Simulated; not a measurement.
# Run report: Ti, geometry relaxation

- system: Ti (P6₃/mmc, 2 atoms in the cell)
- method: DFT, PBEsol, plane waves, PAW, Ueff = 4 eV on Ti f

The structure was built on a prototype by a generator; it need not be a known phase.

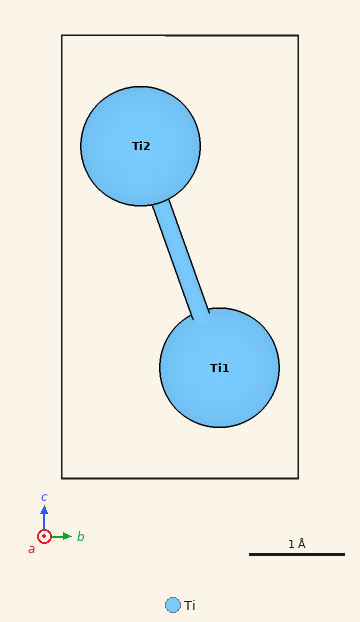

**Figure 1.** The starting structure (ball-and-stick view of the cell of the calculation, along the a axis; atoms are numbered from 1 in the order of the input). An atom can appear more than once, as a periodic image. Near neighbours in the periodic cell (some may lie outside the picture): Ti has 12 Ti at 2.86 to 2.88 Å.

**Input file**
```yaml
crystal:
  lattice:
    - [2.8786313678, 0.0, 0.0]
    - [-1.4393156839, 2.4929678926, 0.0]
    - [0.0, 0.0, 4.6633828158]
  atoms:
    - { symbol: Ti, position: [0.3333333333, 0.6666666667, 0.25] }
    - { symbol: Ti, position: [0.6666666667, 0.3333333333, 0.75] }
kpoints:
  mp_grid: { grid: [17, 17, 9] }
scf:
  occupations: { method: fermi_dirac, width: 0.08 }
  max_iter: 50
hamiltonian:
  xc: pbesol
  pseudopotentials: { kind: paw }
  hubbard: { sites: [{ species: Ti, l: f, u_eff: 4.0 }] }
output:
  forces: true
  stress: true
relax:
  f_tol: 0.005
  max_steps: 40
  cell: {}
```

Run on 1 thread of Arm Neoverse V1, 112 GiB of memory available, shared host.

Launch command:
```bash
dft run input.yaml --threads 1 --pin off --max-ram 2048MiB --backend cpu --events-out ev --progress --plain --runs-dir out
```

**What the program printed**
```
Error: inconsistent input (hamiltonian.hubbard.sites[].l, hamiltonian.hubbard.sites[].shell): the file of Ti doesn't list 4f, and it can't be added: PBE doesn't bind the shell 4f of the free atom, whose level lies at +1.05 eV. Type an atom or ion with it (hamiltonian.pseudopotentials.projection_atoms), take another file or name another shell
```

**What the run reported**

| quantity | value |
| --- | --- |
| outcome | refused by the program |
| space group (tolerance 0.01 Å) | P6₃/mmc (194) |

**What went wrong**

A setting was made wrong on purpose: a U on a shell that isn't there (`hamiltonian.hubbard`). The program refused the input: “inconsistent input (hamiltonian.hubbard.sites[].l, hamiltonian.hubbard.sites[].shell): the file of Ti doesn't list 4f, and it can't be added: PBE doesn't bind the shell 4f of the free atom, whose level lies at +1.05 eV …”

Time and hardware: the run behind this (2 atoms in its input) lasted 0.15 s of wall time on one thread of Arm Neoverse V1. The machine was shared, and the program was a development build.
